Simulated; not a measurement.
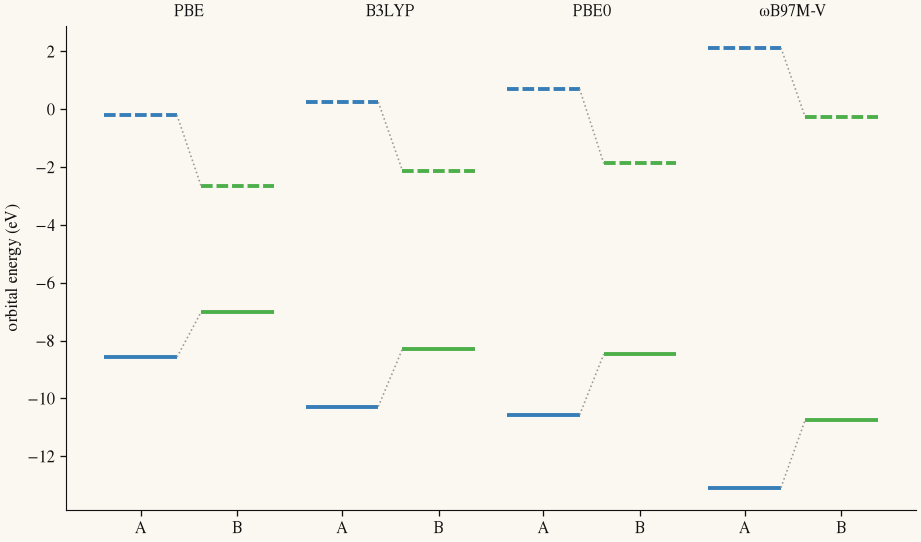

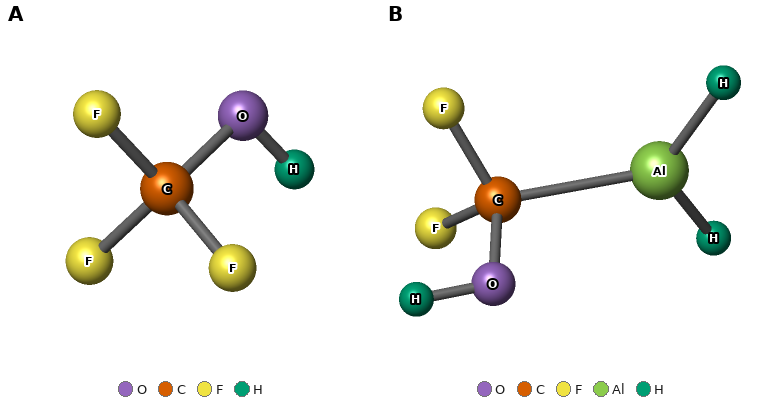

One change: A, CHF₃O (SMILES OC(F)(F)F), becomes B, CH₃AlF₂O (SMILES O[C](F)(F)[AlH2]). F on C is replaced by AlH₂. HOMO (solid) and LUMO (dashed) computed in def2-TZVPP at PBE0-D4/def2-TZVP geometries, both minima by their frequencies, gas phase. Empty levels above zero depend strongly on the basis.

Question: What does the change do to HOMO and LUMO?

Answer: PBE: the HOMO rises by 1.56 eV, the LUMO falls by 2.46 eV, and the separation goes from 8.37 to 4.36 eV. B3LYP: the HOMO rises by 1.99 eV, the LUMO falls by 2.38 eV, and the separation goes from 10.54 to 6.16 eV. PBE0: the HOMO rises by 2.10 eV, the LUMO falls by 2.58 eV, and the separation goes from 11.27 to 6.60 eV. ωB97M-V: the HOMO rises by 2.34 eV, the LUMO falls by 2.39 eV, and the separation goes from 15.21 to 10.49 eV.

Question: Do the functionals agree on the effect?

Answer: They agree on the direction for both levels; the HOMO shift lies between 1.56 and 2.34 eV and the LUMO shift between −2.58 and −2.38 eV, while the separations themselves differ by up to 6.8 eV between functionals.
